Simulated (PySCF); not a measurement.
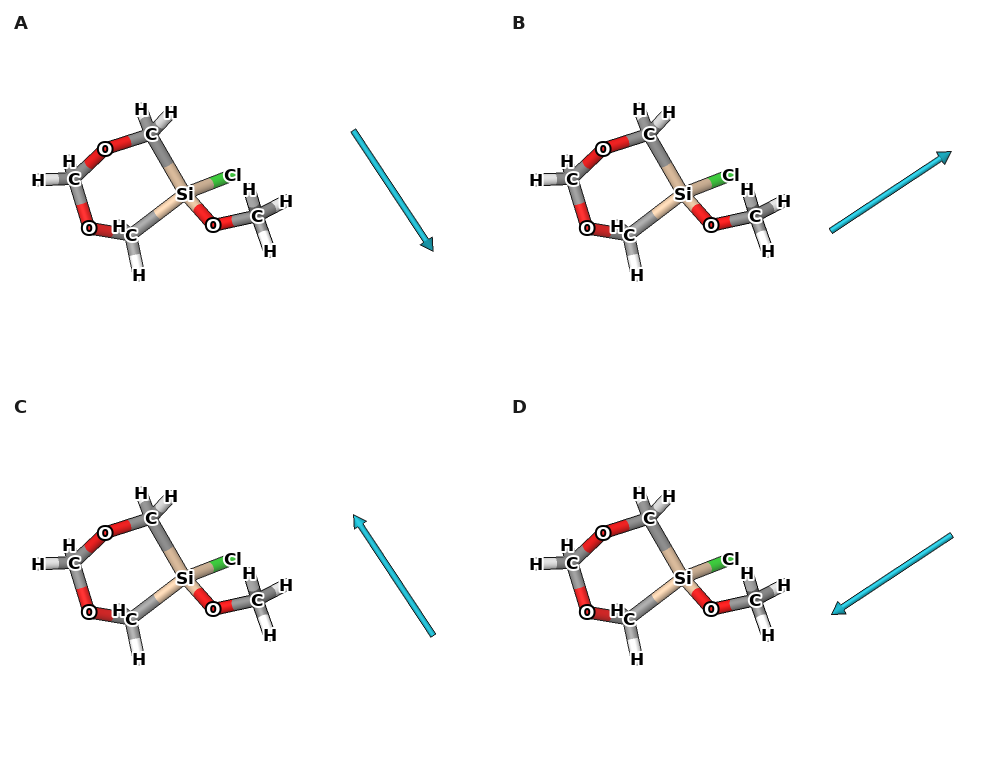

The same molecule four times, each with an arrow. The computed structure is the end point of a GFN2-xTB optimisation. No frequency run is at hand to confirm it as a minimum. Level of theory: PBE0/pcSseg-1, gas phase (PySCF 2.14.0).

Which arrow points along the dipole moment, from the negative to the positive end?

B. The dipole moment is 1.52 D.

The geometry is semi-empirical. Around Si such bond lengths and angles can be off by a tenth of an ångström or more and by several degrees, and values that hang on the shape move with them.

Cost: the PBE0/pcSseg-1 NMR shielding run behind this (18 atoms in its input) took 38 s of wall time on one thread of Intel Xeon 6975P-C, with a peak memory of 0.96 GiB. The host was shared with other jobs, which can slow a run.
